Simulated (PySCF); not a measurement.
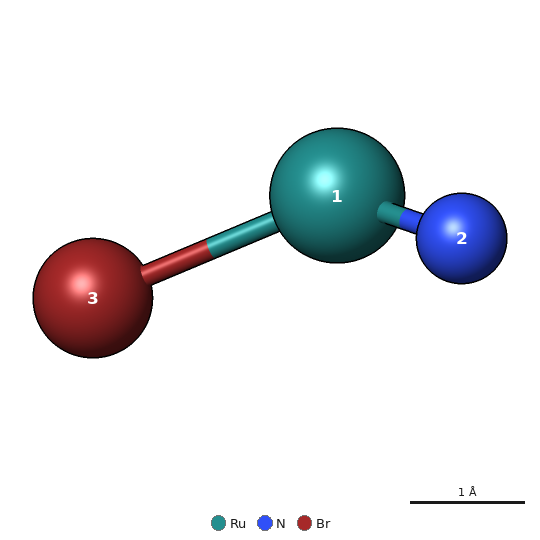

Orthographic view with a scale bar. The species is neutral and a spin singlet. Computed geometry: PBE0/def2-SVP with core potentials optimisation. Other spin states may lie lower.

Write Cartesian coordinates in Å in the frame of the picture: x to the right, y up, z towards the viewer, origin at the mean of the atomic positions.

```xyz
3
RuNBr
Ru   0.35   0.43  -0.12
N    1.45   0.05   0.90
Br  -1.80  -0.48  -0.78
```

Time and hardware: the calculation behind this (3 atoms in its input) took 16 s on 4 threads (processor not recorded).
